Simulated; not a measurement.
# interstitial Ti in Si: molecular dynamics

The plan is to see whether the interstitial stays in its void or moves on. The start is relaxed first. Runs: 170 steps of 2 fs under a Langevin thermostat at 600 K; 200 steps of 3 fs at constant energy, with velocities drawn for 840 K. The host cell (diamond) has 16 atoms; the extra atom is the last.

Method: DFT PBEsol, plane waves, PAW, scalar-relativistic, no spin polarisation.

## 1. Starting point

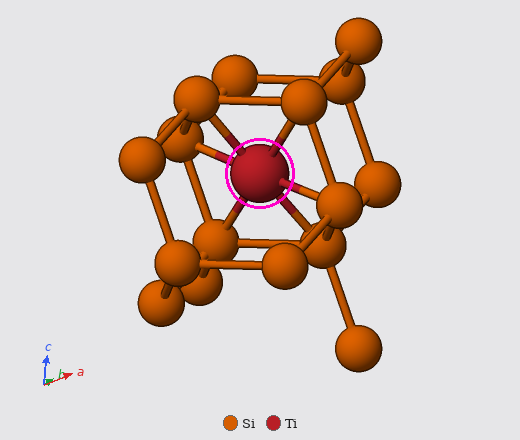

The starting structure, seen slightly off an axis (silicon orange, titanium red). Each atom of the cell is drawn once, at one copy chosen for all pictures, so bonds across the cell's faces may be missing. Ringed: Ti17.

As a file:

```xyz
17
Lattice="0.0000 5.4300 5.4300 5.4300 0.0000 5.4300 5.4300 5.4300 0.0000" Properties=species:S:1:pos:R:3 pbc="T T T"
Si    0.0000    0.0000    0.0000
Si    1.3575    1.3575    1.3575
Si    2.7150    2.7150    0.0000
Si    4.0725    4.0725    1.3575
Si    2.7150    0.0000    2.7150
Si    4.0725    1.3575    4.0725
Si    5.4300    2.7150    2.7150
Si    6.7875    4.0725    4.0725
Si    0.0000    2.7150    2.7150
Si    1.3575    4.0725    4.0725
Si    2.7150    5.4300    2.7150
Si    4.0725    6.7875    4.0725
Si    2.7150    2.7150    5.4300
Si    4.0725    4.0725    6.7875
Si    5.4300    5.4300    5.4300
Si    6.7875    6.7875    6.7875
Ti    6.1248    8.7935    6.1345
```

## 2. Relaxing the start

Input file input.yaml:

```yaml
accuracy: low
crystal:
  lattice:
    - [0.0, 5.43, 5.43]
    - [5.43, 0.0, 5.43]
    - [5.43, 5.43, 0.0]
  atoms:
    - { symbol: Si, position: [0.0, 0.0, 0.0] }
    - { symbol: Si, position: [0.125, 0.125, 0.125] }
    - { symbol: Si, position: [0.0, 0.0, 0.5] }
    - { symbol: Si, position: [0.125, 0.125, 0.625] }
    - { symbol: Si, position: [0.0, 0.5, 0.0] }
    - { symbol: Si, position: [0.125, 0.625, 0.125] }
    - { symbol: Si, position: [0.0, 0.5, 0.5] }
    - { symbol: Si, position: [0.125, 0.625, 0.625] }
    - { symbol: Si, position: [0.5, 0.0, 0.0] }
    - { symbol: Si, position: [0.625, 0.125, 0.125] }
    - { symbol: Si, position: [0.5, 0.0, 0.5] }
    - { symbol: Si, position: [0.625, 0.125, 0.625] }
    - { symbol: Si, position: [0.5, 0.5, 0.0] }
    - { symbol: Si, position: [0.625, 0.625, 0.125] }
    - { symbol: Si, position: [0.5, 0.5, 0.5] }
    - { symbol: Si, position: [0.625, 0.625, 0.625] }
    - { symbol: Ti, position: [0.8106019, 0.3191385, 0.8088184] }
basis:
  ecutwfc: 420.0
kpoints:
  mp_grid: { grid: [2, 2, 2] }
hamiltonian:
  xc: pbesol
  pseudopotentials: { kind: paw, paw: { folder: soft_1 } }
scf:
  occupations: { method: fermi_dirac, width: 0.02 }
  lower_state_search: "off"
relax:
  f_tol: 0.08
  max_steps: 25
  adjacent_minimum: "off"
```

Run with:

```console
$ dft run input.yaml --threads 1 --pin off --max-ram 3072MiB --backend cpu --events-out ev --progress --plain --runs-dir out
```

The log of the run, shortened:

```text
Warning: <dir> the record states the generating functional pbe (its physics header spells it `PBE`), which answers neither for hamiltonian.xc's functional nor for the pbesol family's — results may be inconsistent (PPs are generated against a specific XC)
[...]
Warning: RAYON_NUM_THREADS=1 ignored (pool sized by the plan → 1); use --threads N
[...]
Pseudopotentials: kind: paw
Pseudopotential: Si, paw, valence charge 4, recommended cutoff 420 eV (normal), <dir>
Pseudopotential: Ti, paw, valence charge 12, recommended cutoff 420 eV (normal), <dir>
Functional definition: PBEsol
[...]
Crystal: 17 atoms, lattice volume = 320.206 Å³
Basis set: ecut = 420 eV, 6231 PW (Γ), exchange–correlation on 108×108×108 points (8 copies of the dense FFT grid, shifted against one another)
Bands: 55, of which v1, the nominal top of the filled ones, is band 38 counted from 1 (37 counted from 0)
Symmetry: 1 space group operations
Space group: P1 (ITA 1), of the structure as read, at distance tolerance 6.8e-5 Å
k-points: 8
[...]
SCF iter   1: F=—  HF=-12423.446720 eV  |F-HF|=—  |Δ(HF+E_count)|=         —  Δρ=1.19e-1  dr2=1.25e2  ethr=3.10e-3  ⟨swp⟩=8.0  Hψ=2366  notcnv=0  defer=34
[...]
relax step   1: F+E_penalty+E_count = -12412.61938757 eV  Δ(F+E_penalty+E_count) = +0.000e0 eV  max|allowed force component| = 3.397e0 eV/Å  Δτ_max = 0.0000 Å  (7 SCF iters, dr2 threshold 1.00e-4 eV, accepted)
[...]
relax step   2: F+E_penalty+E_count = -12413.80131663 eV  Δ(F+E_penalty+E_count) = -1.182e0 eV  max|allowed force component| = 1.265e0 eV/Å  Δτ_max = 0.1027 Å  (6 SCF iters, dr2 threshold 1.00e-4 eV, accepted)
[...]
SCF iter   6: F=-12414.056344 eV  HF=-12414.056345 eV  |F-HF|=8.93e-7  |Δ(HF+E_count)|=   8.14e-7  Δρ=2.30e-5  dr2=2.38e-6  ethr=2.83e-8  ⟨swp⟩=2.1  Hψ=1242  notcnv=0
[...]
```

## 3. The output, continued: start relaxed

Output, continued:

```text
relax step   3: F+E_penalty+E_count = -12414.05634443 eV  Δ(F+E_penalty+E_count) = -2.550e-1 eV  max|allowed force component| = 1.254e-1 eV/Å  Δτ_max = 0.0919 Å  (6 SCF iters, dr2 threshold 1.00e-4 eV, accepted)
[...]
preconditioner: auto → Resta (q_TF=auto, 2.147 Å⁻¹)  ε∞=6.3  [insulator: Δε(μ)=0.059 eV  Ē_g=7.414 eV  σ=0.020 eV  W_gap=0.56  n_scr=58 (ndim 8)  ℏωp=17.1 eV  f_vac=0.000  D(μ)=18.50/eV (n_scr^D=168)  ε∞_Penn≈6.3]
preconditioner: auto → Kerker (q_TF=auto, 2.147 Å⁻¹)  [metal: Δε(μ)=0.031 eV  Ē_g=7.410 eV  σ=0.020 eV  W_gap=0.36  n_scr=58 (ndim 8)  ℏωp=17.1 eV  f_vac=0.000  D(μ)=20.00/eV (n_scr^D=180)]
relax step   4: F+E_penalty+E_count = -12414.09353900 eV  Δ(F+E_penalty+E_count) = -3.719e-2 eV  max|allowed force component| = 2.358e-1 eV/Å  Δτ_max = 0.0820 Å  (7 SCF iters, accepted)
preconditioner: auto → Kerker (q_TF=auto, 2.147 Å⁻¹)  [metal: Δε(μ)=0.052 eV  Ē_g=7.385 eV  σ=0.020 eV  W_gap=0.48  n_scr=58 (ndim 8)  ℏωp=17.1 eV  f_vac=0.000  D(μ)=12.46/eV (n_scr^D=112)]
relax step   5: F+E_penalty+E_count = -12414.15828252 eV  Δ(F+E_penalty+E_count) = -6.474e-2 eV  max|allowed force component| = 4.552e-1 eV/Å  Δτ_max = 0.0701 Å  (7 SCF iters, accepted)
preconditioner: auto → Kerker (q_TF=auto, 2.147 Å⁻¹)  [metal: Δε(μ)=0.019 eV  Ē_g=7.383 eV  σ=0.020 eV  W_gap=0.23  n_scr=58 (ndim 8)  ℏωp=17.1 eV  f_vac=0.000  D(μ)=11.99/eV (n_scr^D=112)]
relax step   6: F+E_penalty+E_count = -12414.44663010 eV  Δ(F+E_penalty+E_count) = -2.883e-1 eV  max|allowed force component| = 1.009e0 eV/Å  Δτ_max = 0.2000 Å  (6 SCF iters, dr2 threshold 1.00e-4 eV, accepted)
eigensolver tolerance schedule calibrated: the retry pair's looser diagonalisation under-reported the residual by θ = 0.11 (0.11/decade); ethr = c·dr2/N_el runs at the constant in force after the calibration composes with the one it found (an armed cap, an earlier calibration), c = 7.8e-2
preconditioner: auto → Kerker (q_TF=auto, 2.147 Å⁻¹)  [metal: Δε(μ)=0.063 eV  Ē_g=7.410 eV  σ=0.020 eV  W_gap=0.46  n_scr=58 (ndim 8)  ℏωp=17.1 eV  f_vac=0.000  D(μ)=16.61/eV (n_scr^D=168)]
relax step   7: F+E_penalty+E_count = -12414.82883940 eV  Δ(F+E_penalty+E_count) = -3.822e-1 eV  max|allowed force component| = 1.005e0 eV/Å  Δτ_max = 0.2000 Å  (6 SCF iters, dr2 threshold 1.00e-4 eV, accepted)
eigensolver tolerance schedule calibrated: the retry pair's looser diagonalisation under-reported the residual by θ = 0.13 (0.15/decade); ethr = c·dr2/N_el runs at the constant in force after the calibration composes with the one it found (an armed cap, an earlier calibration), c = 4.4e-2
preconditioner: auto → Kerker (q_TF=auto, 2.147 Å⁻¹)  [metal: Δε(μ)=0.027 eV  Ē_g=7.431 eV  σ=0.020 eV  W_gap=0.32  n_scr=58 (ndim 8)  ℏωp=17.1 eV  f_vac=0.000  D(μ)=22.66/eV (n_scr^D=258)]
relax step   8: F+E_penalty+E_count = -12415.23994014 eV  Δ(F+E_penalty+E_count) = -4.111e-1 eV  max|allowed force component| = 8.304e-1 eV/Å  Δτ_max = 0.1949 Å  (6 SCF iters, dr2 threshold 1.00e-4 eV, accepted)
eigensolver tolerance schedule calibrated: the retry pair's looser diagonalisation under-reported the residual by θ = 0.09 (0.14/decade); ethr = c·dr2/N_el runs at the constant in force after the calibration composes with the one it found (an armed cap, an earlier calibration), c = 4.8e-2
preconditioner: auto → Kerker (q_TF=auto, 2.147 Å⁻¹)  [metal: Δε(μ)=0.019 eV  Ē_g=7.479 eV  σ=0.020 eV  W_gap=0.23  n_scr=58 (ndim 8)  ℏωp=17.1 eV  f_vac=0.000  D(μ)=24.85/eV (n_scr^D=282)]
relax step   9: F+E_penalty+E_count = -12415.63415993 eV  Δ(F+E_penalty+E_count) = -3.942e-1 eV  max|allowed force component| = 4.573e-1 eV/Å  Δτ_max = 0.1958 Å  (6 SCF iters, dr2 threshold 1.00e-4 eV, accepted)
preconditioner: auto → Kerker (q_TF=auto, 2.147 Å⁻¹)  [metal: Δε(μ)=0.040 eV  Ē_g=7.529 eV  σ=0.020 eV  W_gap=0.46  n_scr=58 (ndim 8)  ℏωp=17.1 eV  f_vac=0.000  D(μ)=21.01/eV (n_scr^D=228)]
relax step  10: F+E_penalty+E_count = -12415.83255102 eV  Δ(F+E_penalty+E_count) = -1.984e-1 eV  max|allowed force component| = 1.147e-1 eV/Å  Δτ_max = 0.2000 Å  (6 SCF iters, dr2 threshold 6.34e-5 eV, accepted)
preconditioner: auto → Resta (q_TF=auto, 2.147 Å⁻¹)  ε∞=6.2  [insulator: Δε(μ)=0.067 eV  Ē_g=7.532 eV  σ=0.020 eV  W_gap=0.66  n_scr=58 (ndim 8)  ℏωp=17.1 eV  f_vac=0.000  D(μ)=16.35/eV (n_scr^D=168)  ε∞_Penn≈6.2]
relax step  11: F+E_penalty+E_count = -12415.84407397 eV  Δ(F+E_penalty+E_count) = -1.152e-2 eV  max|allowed force component| = 2.849e-2 eV/Å  Δτ_max = 0.0394 Å  (6 SCF iters, accepted)
preconditioner: auto → Kerker (q_TF=auto, 2.147 Å⁻¹)  [metal: Δε(μ)=0.010 eV  Ē_g=7.526 eV  σ=0.020 eV  W_gap=0.13  n_scr=58 (ndim 8)  ℏωp=17.1 eV  f_vac=0.000  D(μ)=16.61/eV (n_scr^D=168)]
relax step  12: F+E_penalty+E_count = -12415.84413744 eV  Δ(F+E_penalty+E_count) = -6.347e-5 eV  max|allowed force component| = 2.743e-2 eV/Å  Δτ_max = 0.0194 Å  (6 SCF iters, accepted)
Free energy (F): -12415.844137 eV
Harris-Foulkes:  -12415.844137 eV  (|F-HF|=6.12e-9)
[...]
Internal energy: -12415.822391 eV  (E = F + TS)
E sigma→0 (E₀):  -12415.833264 eV
Entropy (-TS):   -0.021746 eV (-1.279 meV/atom)
Fermi energy:    7.468690 eV
--- Per-component energies (eV) ---
  E_band       = -112.031928
  E_kinetic    = 943.960450
  E_local      = -2121.072459  (includes V_loc(G=0)·N_el)
  E_nonlocal   = 430.194957
  E_hartree    = 875.788909
  E_xc         = -1013.976346
  E_vxc        = -915.354651  (∫ρ·V_xc dr)
  E_paw        = -8983.106348  (= ΣΔE_a)
  E_vpaw       = -201.338655  (= ΣTr[D̂ρ^β])
  E_aug_tail   = 0.000512  (compensation charges beyond the density's cutoff)
  E_ewald      = -2548.256422
  E_core_change = 0.644356  (= ΣΔE_core)
  E_smearing   = -0.021746  (= −TS)
  E_closure    = 0.000000  (closes the sum)
  Σ components = -12415.844137   (vs F -12415.844137, Δ=0.00e0)
--- Forces (eV/Å), atoms counted from 1 ---
  atom   1  Si     0.01004203    -0.02002612     0.00991491
  atom   2  Si     0.00557398    -0.00552783     0.00543723
  atom   3  Si     0.00707853    -0.00293220     0.01810761
  atom   4  Si     0.00694024    -0.01964780    -0.02742619
  atom   5  Si    -0.00431940     0.00267073    -0.00472626
  atom   6  Si     0.00708117     0.02215106     0.00705072
  atom   7  Si    -0.01217693     0.00134254     0.00522586
  atom   8  Si    -0.00392376     0.00561856    -0.00527832
  atom   9  Si     0.01759058    -0.00271705     0.00654804
  atom  10  Si    -0.02722073    -0.01980849     0.00800670
  atom  11  Si     0.00560517     0.01039963     0.00522868
  atom  12  Si    -0.00125180    -0.00186123    -0.00109627
  atom  13  Si     0.00476258     0.00191649    -0.01173063
  atom  14  Si    -0.00512303     0.00581670    -0.00387574
  atom  15  Si     0.00990887     0.01385361     0.01064924
  atom  16  Si    -0.02662295    -0.01469380    -0.02696959
  atom  17  Ti     0.00605444     0.02342015     0.00493175
  max |Σ_I F_I| component: 2.51e-5 eV/Å
--- Relaxed structure (12 steps of the walk, 12 accepted, 0 SCFs on fresh bases) ---
  F+E_penalty+E_count = -12415.84413744 eV   max|allowed force component| = 2.743e-2 eV/Å
  atoms:
    - { symbol: Si, position: [-0.0004942331240014525, -0.01412960234715591, -0.0005377021015713721] }
    - { symbol: Si, position: [0.12418149211839531, 0.11774282828900341, 0.12412936192256123] }
    - { symbol: Si, position: [-0.006521957392357045, -0.0024510678886738727, 0.4976343198813271] }
    - { symbol: Si, position: [0.1265757852903981, 0.11961493616632439, 0.616518998758303] }
    - { symbol: Si, position: [-0.0012141529370545412, 0.4998025962301683, -0.0013252812633962607] }
    - { symbol: Si, position: [0.1182680466676741, 0.6232379362952976, 0.11800601866063631] }
    - { symbol: Si, position: [0.0021904223455007643, 0.5009111125532442, 0.481775081528057] }
    - { symbol: Si, position: [0.1252895076004994, 0.6241274144107873, 0.6160704959998167] }
    - { symbol: Si, position: [0.49769222898794896, -0.002473716516879082, -0.006549324473105328] }
    - { symbol: Si, position: [0.6166238441487737, 0.11953066370685467, 0.1265482550229829] }
    - { symbol: Si, position: [0.4992815786071254, -0.0016887620684140903, 0.4992289052776038] }
    - { symbol: Si, position: [0.6230742931568847, 0.12116642628495516, 0.6230531705410278] }
    - { symbol: Si, position: [0.4820009713244727, 0.5008235985479268, 0.0020596062358190226] }
    - { symbol: Si, position: [0.6162063419665061, 0.6240970854955986, 0.1252072156488767] }
    - { symbol: Si, position: [0.4985021064403709, 0.4916800139879057, 0.4984216995264026] }
    - { symbol: Si, position: [0.6191555879723347, 0.6248913376522522, 0.6189666661284264] }
    - { symbol: Ti, position: [0.869790036826529, 0.3722556992008048, 0.869610912706233] }
```

Run time: 65 s. Hardware: 1 thread of Arm Neoverse V2, shared host; peak memory 0.55 GiB.

Step by step:

```csv
step,energy from step 1 (eV/cell),largest force component (eV/Å)
1,0.0000,3.3972
2,-1.1819,1.2652
3,-1.4370,0.1254
4,-1.4742,0.2358
5,-1.5389,0.4552
6,-1.8272,1.0086
7,-2.2095,1.0049
8,-2.6206,0.8304
9,-3.0148,0.4573
10,-3.2132,0.1147
11,-3.2247,0.0285
12,-3.2247,0.0274
```

Step 1 is the start.

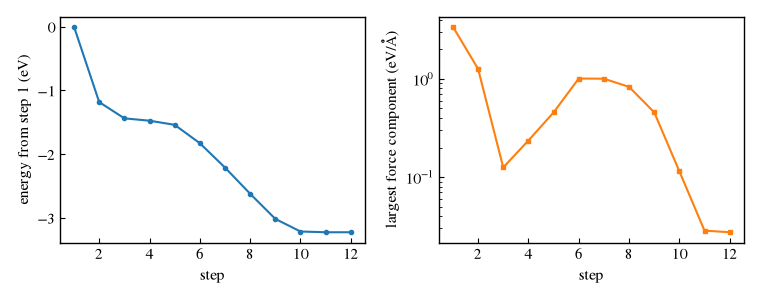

How energy and force went from step to step.

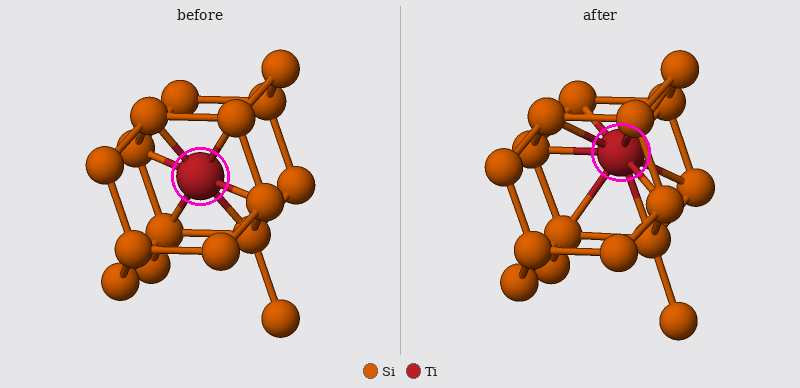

Before and after, at one scale. Each atom of the cell is drawn once, at one copy chosen for all pictures, so bonds across the cell's faces may be missing.

Largest move: Ti17, 1.09 Å.

## 4. Run 1

170 steps of 2 fs under a Langevin thermostat at 600 K, from the relaxed start.

Input file input.yaml:

```yaml
accuracy: low
crystal:
  lattice:
    - [0.0, 5.43, 5.43]
    - [5.43, 0.0, 5.43]
    - [5.43, 5.43, 0.0]
  atoms:
    - { symbol: Si, position: [-0.00049423, -0.0141296, -0.0005377] }
    - { symbol: Si, position: [0.12418149, 0.11774283, 0.12412936] }
    - { symbol: Si, position: [-0.00652196, -0.00245107, 0.49763432] }
    - { symbol: Si, position: [0.12657579, 0.11961494, 0.616519] }
    - { symbol: Si, position: [-0.00121415, 0.4998026, -0.00132528] }
    - { symbol: Si, position: [0.11826805, 0.62323794, 0.11800602] }
    - { symbol: Si, position: [0.00219042, 0.50091111, 0.48177508] }
    - { symbol: Si, position: [0.12528951, 0.62412741, 0.6160705] }
    - { symbol: Si, position: [0.49769223, -0.00247372, -0.00654932] }
    - { symbol: Si, position: [0.61662384, 0.11953066, 0.12654826] }
    - { symbol: Si, position: [0.49928158, -0.00168876, 0.49922891] }
    - { symbol: Si, position: [0.62307429, 0.12116643, 0.62305317] }
    - { symbol: Si, position: [0.48200097, 0.5008236, 0.00205961] }
    - { symbol: Si, position: [0.61620634, 0.62409709, 0.12520722] }
    - { symbol: Si, position: [0.49850211, 0.49168001, 0.4984217] }
    - { symbol: Si, position: [0.61915559, 0.62489134, 0.61896667] }
    - { symbol: Ti, position: [0.86979004, 0.3722557, 0.86961091] }
basis:
  ecutwfc: 420.0
kpoints:
  mp_grid: { grid: [2, 2, 2] }
hamiltonian:
  xc: pbesol
  pseudopotentials: { kind: paw, paw: { folder: soft_1 } }
scf:
  occupations: { method: fermi_dirac, width: 0.02 }
  lower_state_search: "off"
md:
  timestep: 2
  n_steps: 170
  ensemble: nvt_langevin
  temperature: 600.0
  initial_velocities: maxwell_boltzmann
  seed: 402175
  friction: 0.05
```

Run with:

```console
$ dft run input.yaml --threads 1 --pin off --max-ram 3072MiB --backend cpu --events-out ev --progress --plain --runs-dir out
```

The log of the run, shortened:

```text
Warning: md: disabling space-group detection — thermal motion breaks the input geometry's symmetry, so no spatial operation reduces the k-mesh or symmetrises the density; time reversal is kept, so that k and −k are solved as one point where they differ and the mesh holds both, and exact [...]
Warning: <dir> the record states the generating functional pbe (its physics header spells it `PBE`), which answers neither for hamiltonian.xc's functional nor for the pbesol family's — results may be inconsistent (PPs are generated against a specific XC)
[...]
Warning: RAYON_NUM_THREADS=1 ignored (pool sized by the plan → 1); use --threads N
[...]
Pseudopotentials: kind: paw
[...]
md step     0: t =     0.00 fs  T =   564.7 K  F+E_penalty+E_count = -12415.84413744 eV  E_kin = 1.240896 eV  (10 SCF iters)
[...]
md step    11: t =    22.00 fs  T =   514.0 K  F+E_penalty+E_count = -12415.05130454 eV  E_kin = 1.129481 eV  (6 SCF iters)
[...]
md step    22: t =    44.00 fs  T =   572.0 K  F+E_penalty+E_count = -12414.95742229 eV  E_kin = 1.256904 eV  (6 SCF iters)
[...]
md step    33: t =    66.00 fs  T =   552.4 K  F+E_penalty+E_count = -12414.37831743 eV  E_kin = 1.213780 eV  (5 SCF iters)
[...]
md step    43: t =    86.00 fs  T =   662.0 K  F+E_penalty+E_count = -12414.78445686 eV  E_kin = 1.454792 eV  (6 SCF iters)
md step    44: t =    88.00 fs  T =   789.2 K  F+E_penalty+E_count = -12414.74667717 eV  E_kin = 1.734202 eV  (5 SCF iters)
```

## 5. More of the same log: dynamics from the start

The log, continued, shortened:

```text
md step    45: t =    90.00 fs  T =   736.7 K  F+E_penalty+E_count = -12414.69444382 eV  E_kin = 1.618817 eV  (5 SCF iters)
[...]
md step    65: t =   130.00 fs  T =   485.7 K  F+E_penalty+E_count = -12413.79659261 eV  E_kin = 1.067374 eV  (6 SCF iters)
[...]
md step    85: t =   170.00 fs  T =   514.1 K  F+E_penalty+E_count = -12414.21458141 eV  E_kin = 1.129599 eV  (5 SCF iters)
[...]
  atom   4  Si    -0.34703802     0.46511947     0.68485964
  atom   5  Si     0.68994676     0.17750328     1.25562254
  atom   6  Si    -0.80948072     0.69665005    -0.13330574
  atom   7  Si     0.24206511    -0.00243738    -0.68639812
  atom   8  Si     0.61391899    -0.10176474    -0.70209417
[...]
--- Band table (eV; the first three rows and the last of 8) ---
[...]
--- MD trajectory: 170 steps, t = 0.0 → 340.0 fs ---
  final state: T = 435.7 K   F+E_penalty+E_count = -12414.32626014 eV   E_kin = 0.957461 eV
```

Run time: 13 min. Hardware: 1 thread of Arm Neoverse V2, shared host; peak memory 0.62 GiB.

[end of part 1 of 3]
